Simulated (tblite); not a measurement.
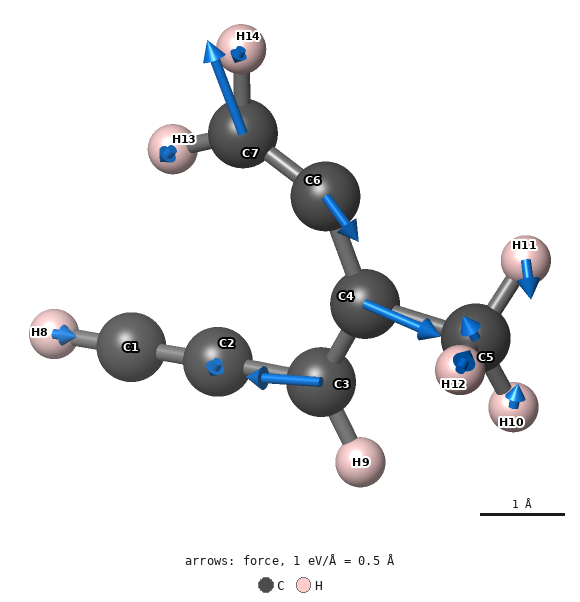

Starting geometry of C₇H₇ (multiplicity 2) with the computed forces as blue arrows. A ball-and-stick model, seen at a tilt.

Level of theory: GFN2-xTB geometry optimisation, gas phase in tblite. 

Q: Is this structure relaxed? If not, where do the atoms go?

A: It isn't relaxed: the largest force vector, on C7, is 2.44 eV/Å. The final displacements have little in common with the starting forces (cosine between the two patterns 0.03). Over 124 geometry steps the energy falls by 24.7 kcal/mol. The atom that moves furthest after the best rigid fit is H13 (1.84 Å). By element the largest moves are H 1.84 Å, C 0.43 Å. Some distances before and after: C3–C4 1.330 → 1.408 Å, C4–C6 1.401 → 1.334 Å, C2–C3 1.421 → 1.380 Å, C5–H11 1.109 → 1.087 Å. Bond angles that change, for instance: C4–C6–C7 139.4° → 178.9°, C6–C7–H13 129.5° → 122.3°, C3–C4–C6 129.2° → 122.6°. Among other motions, groups turn about C4–C5 by about 35°.

The GFN2-xTB geometry optimisation behind this (14 atoms in its input) needed 0.4 s on one thread of AMD EPYC 9R45, with a peak memory of 0.18 GiB. The host was shared with other jobs.
